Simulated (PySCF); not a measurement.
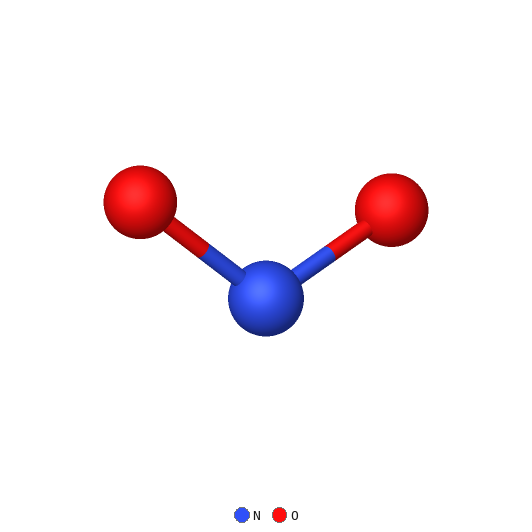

The picture shows a molecular structure as a ball-and-stick model. Every bond is drawn as one stick, whatever its order.

State: charge −1, singlet.

Description:

Formula NO₂⁻. SMILES: `O=N[O-]`. This geometry has C2v symmetry. Coordination: 1 N bent.

The parts below concern this one geometry. Atoms keep their numbers from picture to picture. Computed geometry: PBE/def2-TZVPD optimisation.

### Thermal motion

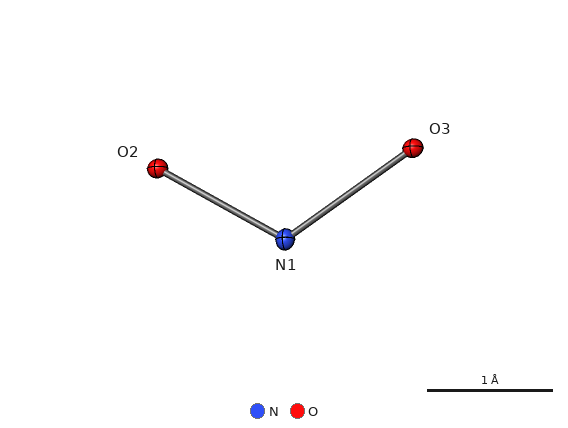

Displacement ellipsoids at the 50 % level, enlarged 2 times, from the internal vibrations of the free molecule (harmonic, no overall translation or rotation; no half-axis is drawn under 0.075 Å). Vibrations computed with RKS-based PBE, N def2-TZVPD, O def2-TZVPD; non-relativistic; density fitting (PySCF 2.14.0). Temperature: 0 K (zero-point motion alone).

Give the displacement parameters, one line for each set of equivalent atoms.

| atom | U_eq (Å²) | rms amplitudes (Å) |
| --- | --- | --- |
| N1 | 0.00047 | 0.000, 0.025, 0.028 |
| O2, O3 | 0.00031 | 0.000, 0.014, 0.027 |

### Vibrations

Harmonic vibrations computed with RKS-based PBE, N def2-TZVPD, O def2-TZVPD; non-relativistic; density fitting (PySCF 2.14.0) at a stationary point of the same level.

List the wavenumbers.

3 modes: 764, 1217, 1268 cm⁻¹.

### Charges

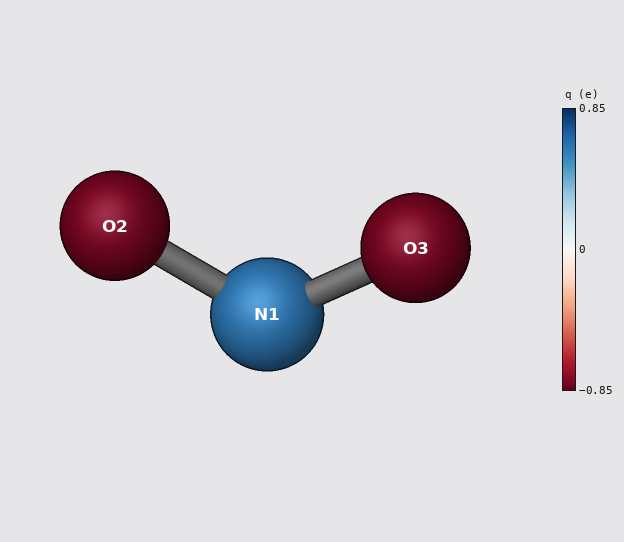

Atoms are coloured by their atomic polar tensor charges. Method: RKS-based PBE, N def2-TZVPD, O def2-TZVPD; non-relativistic; density fitting (PySCF 2.14.0).

Give the atomic polar tensor charges atom by atom.

```json
{"atom": "N1", "value (e)": "0.61"}
{"atom": "O2", "value (e)": "−0.81"}
{"atom": "O3", "value (e)": "−0.81"}
```

Time and hardware: of two timed runs behind this (inputs of 3 atoms), the shorter needed 8.2 s of wall time and the longer 14 s, on 2 to 4 threads of Intel Xeon 6975P-C (Granite Rapids), where recorded. Some hosts were shared, so the times are rough.
